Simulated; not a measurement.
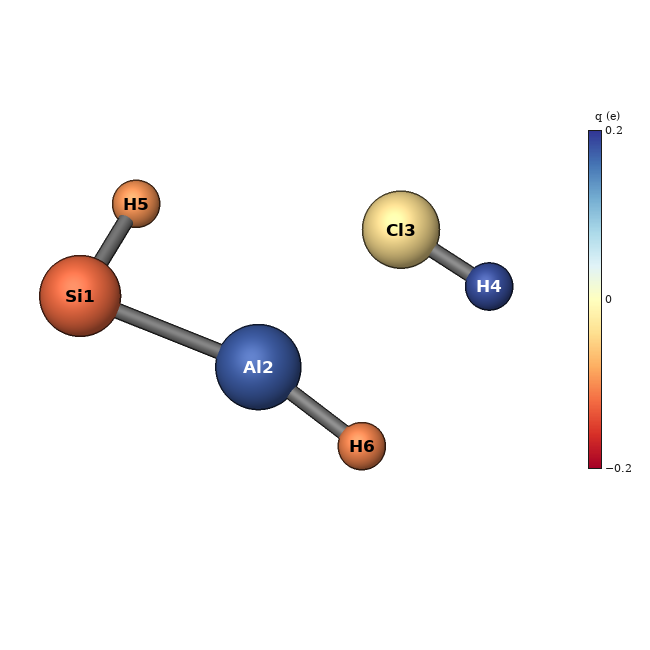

Atoms are coloured by their Mulliken charges. Charge 0, doublet. Computed geometry: PBE-D4/def2-SVP optimisation. No frequency run is at hand to confirm it as a minimum. Level of theory: UKS PBE-D4/def2-SVP.

Which atom carries the highest charge (most positive or least negative)?

H4 (0.18 e).

And the lowest?

Si1 (−0.12 e).

List the Mulliken charges.

```tsv
atom	value (e)
Si1	−0.12
Al2	0.17
Cl3	−0.04
H4	0.18
H5	−0.09
H6	−0.10
```

Mulliken values depend strongly on the basis set and can even reverse the polarity of a bond.

Run time: the run behind this (6 atoms in its input) needed 61 s on 2 threads of Arm Neoverse V2. The host was shared, and the program was a development build.
